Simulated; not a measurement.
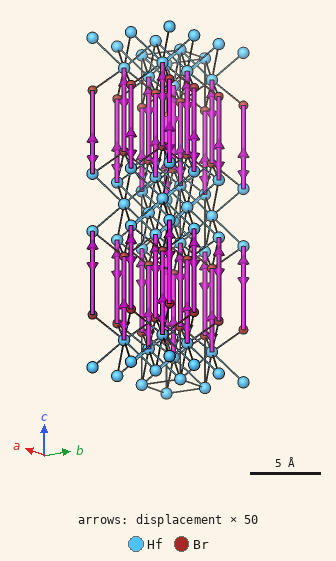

This is a relaxation of a crystal of Hf3Br2 (a generated structure, set up in I4/mmm). The starting structure is drawn; purple arrows show the displacements (the part carried along by the change of the cell is left out), magnified 50 times.

The picture is a ball-and-stick view of the conventional cell (2 times the calculation's cell), repeated 3 × 2 × 1 with one cell outlined, seen from a free direction. Lengths and directions refer to the drawn axes.

Theory: DFT PBE, scalar-relativistic, plane waves, PAW. Settings: plane-wave cutoff 420 eV; k-point mesh 16 × 16 × 16; occupations gaussian; smearing width 0.1 eV; no spin polarisation; cell relaxed at fixed volume; force threshold 0.01 eV/Å; at most 30 steps.

Question: Atoms of which element are displaced furthest, and by how much?

Answer: Bromine: up to 0.11 Å, against 0.06 Å for hafnium.

Question: What happened in the run?

Answer: The largest moves relative to the cell, 0.11 Å, are those of Br atoms. Largest moves by element: Br 0.11 Å, Hf 0.06 Å. The drawn cell changes at constant volume: a = b 3.272 → 3.303 Å (+1.0 %), c 24.226 → 23.762 Å (−1.9 %). Some distances before and after: Hf–Hf 3.272 → 3.303 Å, Hf–Hf 3.133 → 3.163 Å, Br–Hf 2.902 → 2.930 Å. The space group stays I4/mmm (No. 139). The energy falls by 28.5 meV per cell of the calculation in 2 accepted moves (4 points after the start). The largest force component goes from 0.17 to 0.0034 eV/Å. The pressure goes from 2.44 to 0.13 GPa. The line search rejected the trial step at point 1 of the run, counted from 0. At 1 point the geometry stayed and the basis and grid were re-selected for the new cell (energy shift of less than 0.05 meV per cell of the calculation at most each time).

Time and hardware: the PBE fixed-volume relaxation behind this (5 atoms in its input) took 7.8 min of wall time on one thread of Intel Xeon 6975P-C (Granite Rapids), with a peak memory of 1.7 GiB. The command was `dft run input.yaml --threads 1 --pin off --max-ram 2560MiB --backend cpu --events-out ev --progress --plain --runs-dir out`. The host was shared with other jobs. The program was a development build.
